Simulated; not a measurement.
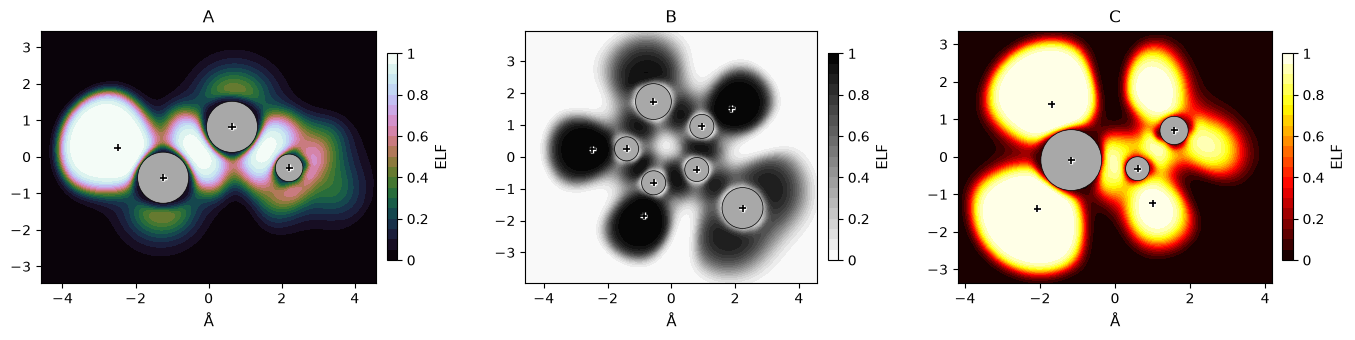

The ELF of 3 systems, each on a plane through atoms (crosses mark nuclei in the plane; grey discs cover the cores).

Method: RKS PBE0-D4/def2-TZVPP.

System 1: CH5AlFN, the plane of atoms C2, N3 and Al4. Geometry: PBE0-D4/def2-TZVP.

```yaml
atoms:
  - { symbol: F, position_ang: [1.0139, 1.5930, 1.0541] }
  - { symbol: C, position_ang: [-0.0224, 1.2105, 0.1947] }
  - { symbol: N, position_ang: [0.2887, 0.0302, -0.5073] }
  - { symbol: Al, position_ang: [-0.2019, -1.6241, -0.0614] }
  - { symbol: H, position_ang: [-0.1819, 2.0648, -0.4705] }
  - { symbol: H, position_ang: [-0.9036, 1.0589, 0.8241] }
  - { symbol: H, position_ang: [0.9430, 0.1914, -1.2597] }
  - { symbol: H, position_ang: [0.3690, -2.8115, -0.9342] }
  - { symbol: H, position_ang: [-1.2163, -1.7595, 1.1431] }
```

System 2: C4H3BrS, the molecular plane. Geometry: PBE0-D4/def2-TZVP.

```csv
atom,x (Å),y (Å),z (Å)
Br,0.1064,0.3002,2.7320
C,-0.0279,0.2157,0.8630
C,0.4912,-0.8613,0.1045
C,0.2656,-0.6856,-1.2268
S,-0.5653,0.7691,-1.5423
C,-0.6300,1.1776,0.1110
H,1.0008,-1.7119,0.5341
H,0.5466,-1.3390,-2.0384
H,-1.0989,2.0888,0.4460
```

System 3: CH6OSi2, the plane of atoms Si3, Si4 and H8. Geometry: PBE0-D4/def2-TZVP.

```xyz
10

O    -1.2162   -0.2668   -2.4115
C    -1.2104    0.3703   -1.3904
Si    0.4028    0.7443   -0.4026
Si    0.5865   -0.8519    1.3024
H    -2.1759    0.7426   -0.9688
H     0.2777    2.1020    0.1969
H     1.5576    0.6896   -1.3335
H     1.7768   -0.5664    2.1464
H     0.7160   -2.2081    0.7097
H    -0.6318   -0.8067    2.1543
```

### Which map belongs to which system?

Panel A is system 3, CH6OSi2: the plane holds C, Si and H. C–Si (1.93 Å): the ELF peaks at about 1 between the atoms; a shared electron pair. Panel B is system 2, C4H3BrS: the plane holds Br, C, S and H. C–C (1.36 Å): the ELF peaks at about 0.90 between the atoms, as expected for a covalent bond. Panel C is system 1, CH5AlFN: the plane holds C, N, Al and H. C–N (1.41 Å): the ELF peaks at about 0.95 between the atoms; localised, covalent bonding.

Time and hardware: 3 timed runs behind this (PBE0-D4/def2-TZVPP single point; inputs of 9 to 10 atoms) took 2.3 to 4.8 s of wall time each, on 2 to 4 threads of Arm Neoverse V1 or Arm Neoverse V2. Launch command of the longest: `dft run in.yaml --threads 4 --pin off --events-out ev --progress --plain --max-ram 10444MiB`. The hosts were shared, and the program was a development build.
